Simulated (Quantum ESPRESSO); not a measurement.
# Band gap under strain: puckered SnTe monolayer

Runs of a puckered SnTe monolayer, by PBE in Quantum ESPRESSO; each point is a run of its own. Spin–orbit coupling is left out.

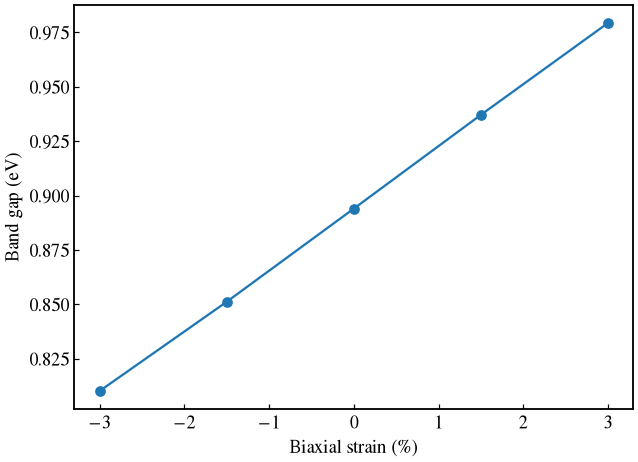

The gap is 0.89 eV in the starting cell, from which the strain counts, 0.81 eV at −3 % and 0.98 eV at +3 %. The gaps are taken between the mesh's k-points, so a finer mesh can make them a little smaller.

Values given without a source come from calculations.

The run (Quantum ESPRESSO, whole script of 5 runs, PBE, SnTe, k-mesh 8×8×1, cutoff 40 Ry) took 8.5 min on 4 MPI ranks of Arm Neoverse V2, shared host.

[This study's Quantum ESPRESSO runs used version 7.5.]
